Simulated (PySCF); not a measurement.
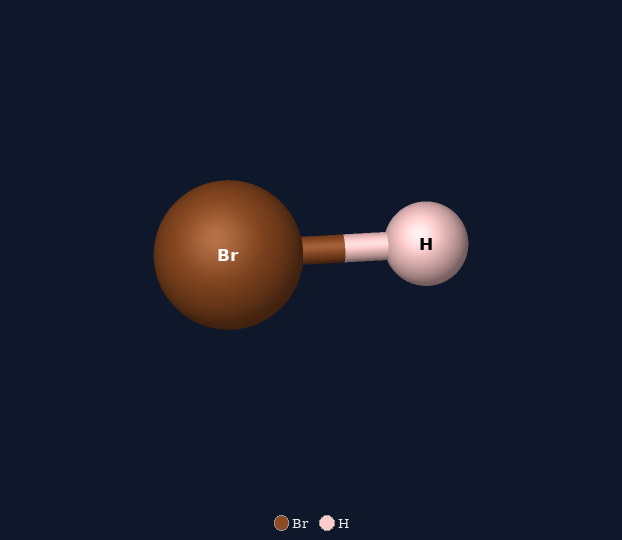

Simulated data, not a measurement (program: PySCF).

Give the formula.

HBr, 2 atoms: 1 hydrogen and 1 bromine.

Give the symmetry (Schoenflies symbol).

C∞v.

How many bonds of each kind are drawn?

1 Br–H. Sticks follow a distance rule.

Run time: the PBE0-D4/def2-TZVP relaxation behind this (2 atoms in its input) took 3.7 s of wall time on 4 threads of Arm Neoverse V1. The host was shared with other jobs, which can slow a run.
